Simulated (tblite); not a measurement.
**Frequency calculation, with input and output: C3H10BN2Si**

C3H10BN2Si, multiplicity 2, computed with GFN2-xTB harmonic vibrations, gas phase (tblite 0.8.0).

It belongs to a series of runs on one base structure; here: H added to N.

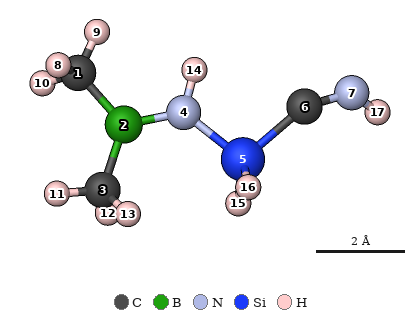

**Figure 1.** The structure as given in the input (ball-and-stick view, seen at a tilt; atoms are numbered from 1 in the order of the input).

The input:
```
{"job": {"kind": "ir", "xc": "GFN2-xTB", "basis": "xTB"}, "charge": 0, "multiplicity": 2}
C     -1.998636     1.356899     0.852476
B     -1.098466     0.271416     0.122735
C     -1.749975    -0.792110    -0.857658
N      0.286074     0.247605     0.343644
Si     1.502960    -0.825923    -0.285894
C      3.020669    -0.200128     0.595765
N      4.184501     0.129672     0.552742
H     -2.572610     0.887371     1.651222
H     -1.427036     2.167087     1.302286
H     -2.726562     1.800175     0.175659
H     -2.830878    -0.857367    -0.759076
H     -1.540666    -0.526276    -1.893208
H     -1.340740    -1.788985    -0.706625
H      0.639635     0.939856     0.990505
H      1.455405    -0.783287    -1.757264
H      1.363360    -2.204153     0.196953
H      4.825965     0.190179    -0.235249
```

The first line tells a small driver script what to run in tblite; the rest is the geometry in Å.

Run as:
```bash
OMP_NUM_THREADS=1 python <driver script> task.json out
```

Output:
```
mode    cm-1     km/mol
  1      40.2      0.80
  2      42.5      0.57
  3      65.8      3.72
  4      83.2      1.72
  5     115.6      4.08
  6     145.5      8.62
  7     207.5     11.91
  8     227.9     15.73
  9     294.1     11.87
 10     360.9      0.03
 11     388.4      0.51
 12     439.8     85.13
 13     542.8     68.71
 14     559.7     91.14
 15     625.9     30.99
 16     635.4     10.77
 17     682.5     43.70
 18     724.2    355.44
 19     768.8      4.13
 20     799.9    164.66
 21     833.7     62.33
 22     860.6     12.10
 23     900.9    124.95
 24     907.8    227.69
 25     948.1     22.60
 26    1103.8     95.81
 27    1264.9     62.07
 28    1363.3    732.91
 29    1390.6     29.19
 30    1395.9      2.56
 31    1500.1      0.92
 32    1502.5      0.05
 33    1504.2      1.08
 34    1509.2      0.59
 35    1955.6    125.98
 36    2142.1    343.16
 37    2214.8    224.67
 38    3001.9     14.85
 39    3006.2     67.32
 40    3015.2     54.96
 41    3023.2     29.29
 42    3027.2     43.85
 43    3038.1     46.22
 44    3176.9     71.89
 45    3414.8      2.26
```

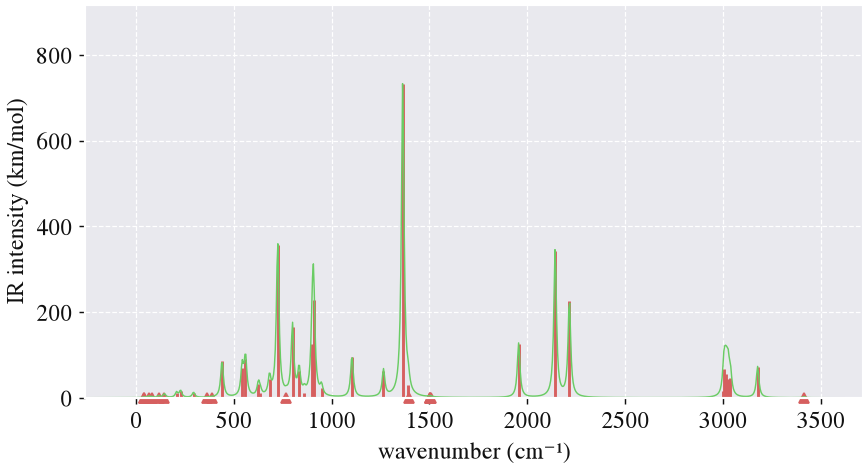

**Figure 2.** Harmonic infrared spectrum, unscaled: sticks (degenerate modes added up, dark ones marked on the axis) with a Lorentzian envelope of 16 cm⁻¹ full width, scaled to the tallest stick. 45 modes from 40 to 3415 cm⁻¹, none imaginary. The strongest line is at 1363 cm⁻¹ (733 km/mol).

Summary:

- outcome: converged
- total energy: −551.6417 eV
- zero-point energy: 79.7020 kcal/mol
- hardware: 1 CPU thread, shared host
- wall time: 0.51 s
- peak memory: 0.18 GiB

Hardware: one thread of Arm Neoverse V2. The machine was shared with other jobs.
